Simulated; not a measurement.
**FGeH3O: density, localisation and related maps**

Input

```
crystal:
  periodic: [false, false, false]
  atoms:
    - { symbol: Ge, position_ang: [0.180463, 0.025058, 0.036044] }
    - { symbol: F, position_ang: [0.502804, -0.022545, 1.705525] }
    - { symbol: H, position_ang: [1.691334, -0.098666, -0.116831] }
    - { symbol: H, position_ang: [-0.581368, 1.295556, -0.355133] }
    - { symbol: O, position_ang: [-0.7468, -1.381872, -0.472941] }
    - { symbol: H, position_ang: [-1.122433, -1.90703, 0.244237] }
basis:
  gaussian: { orbitals: def2-SVP }
hamiltonian:
  xc: pbe0
  dispersion: d4
relax:
  f_tol: 0.03
  max_steps: 50
output:
  orbitals: {}
```

Launched as:

```sh
dft run input.yaml --threads 1 --pin off --max-ram 2048MiB --backend cpu --events-out ev --progress --plain --runs-dir out
```

The fields are those of the run's last geometry, not of the input's.

Method: RKS PBE0-D4/def2-SVP.

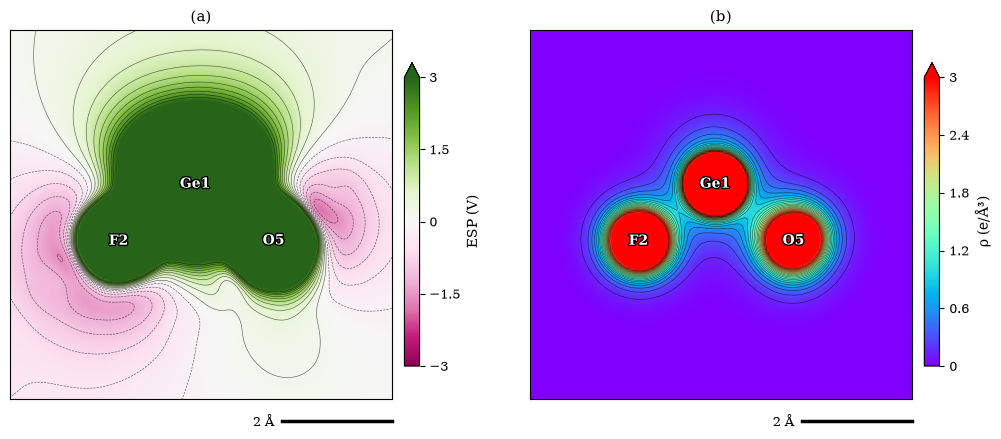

Figure 1. (a) molecular electrostatic potential; (b) total electron density on the plane of atoms F2, Ge1 and O5.

Q: Describe what can be read from this map.

A:
- Atoms in the plane: Ge, F and O.
- Ge–F (1.74 Å): the density is about 0.91 e/Å³ at the midpoint.
- Ge–O (1.76 Å): the density is about 0.99 e/Å³ at the midpoint.
- In this plane, outside the dense part of the molecule, the potential is most negative (−1.7 V) near O5.

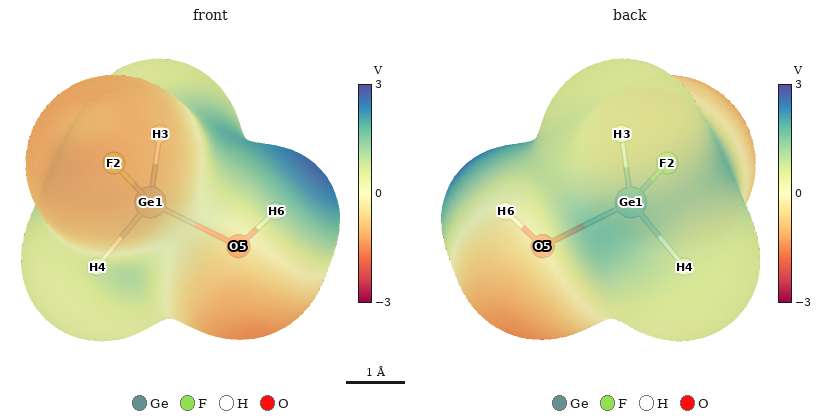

Figure 2. The molecular electrostatic potential painted on the density surface at 0.002 e/bohr³, seen from the front and from behind; the colour scale runs from red (negative) to blue (positive).

Q: Describe the electrostatic potential map.

A: The most negative region (about −1.4 V, or −32 kcal/mol for a unit charge) lies over O5, the most positive (about +2.6 V, or +60 kcal/mol for a unit charge) over H6. O5 is a likely acceptor of a hydrogen bond.

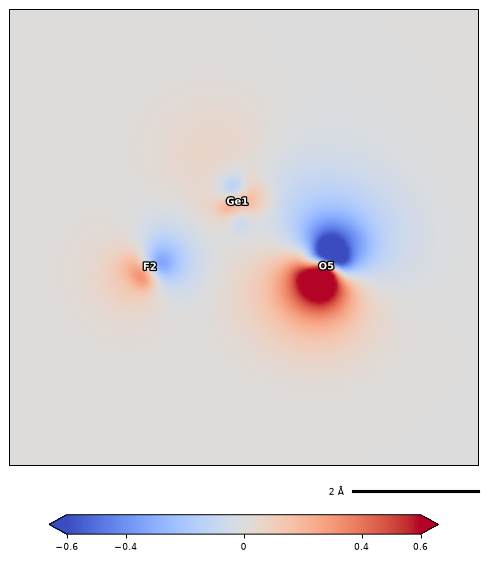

Figure 3. The HOMO on the plane of atoms F2, Ge1 and O5 (values in Å⁻³ᐟ²; the overall sign is arbitrary).

Q: Where does this orbital lie, and at what energy?

A: It lies mainly on O5 (about 60 %), Ge1 (about 15 %) and H3 (about 15 %). Its energy is −9.03 eV.

Timing: the PBE0-D4/def2-SVP relaxation behind this (6 atoms in its input) took 28 s (wall time) on one thread of Intel Xeon 6975P-C (Granite Rapids), with a peak memory of 0.15 GiB. The host was shared with other jobs. The program was a development build.
